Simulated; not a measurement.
# Vibrational modes of GeBr₂

GeBr₂ (space group P3̄m1, No. 164); a = 3.916 Å and c = 6.106 Å. The arrows show how the atoms move in three of the vibrations at the zone centre; half a period later all arrows turn round. Modes computed with LDA by linear response (a plane-wave cutoff of 1061 eV and 9 × 9 × 4 k-points), at the computed lattice constants.

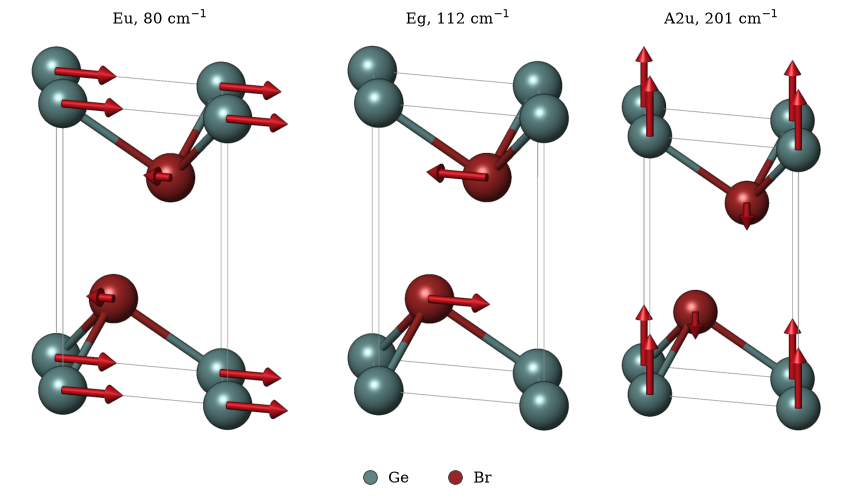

- The Eu mode at 80 cm⁻¹ is twofold, so the motion can also point elsewhere; in it Ge has 69 % of the kinetic energy.
- The Eg mode at 112 cm⁻¹ is twofold, so the motion can also point elsewhere; in it the Ge atom stays at rest and the Br atoms move. It is seen in Raman scattering.
- The A2u mode at 201 cm⁻¹: Ge has 69 % of the kinetic energy. It absorbs infrared light.
- The electric field that a polar vibration sets up near the zone centre splits off a longitudinal mode at a higher frequency, which isn't drawn here.

This is a hypothetical crystal: its structure was drawn up for calculations, not measured.

The run (DFPT phonons and Raman tensors, LDA, GeBr2, 3 atoms, k-mesh 9×9×4, cutoff 1061.2 eV) took 12 min on 4 threads of Arm Neoverse V2, shared host.
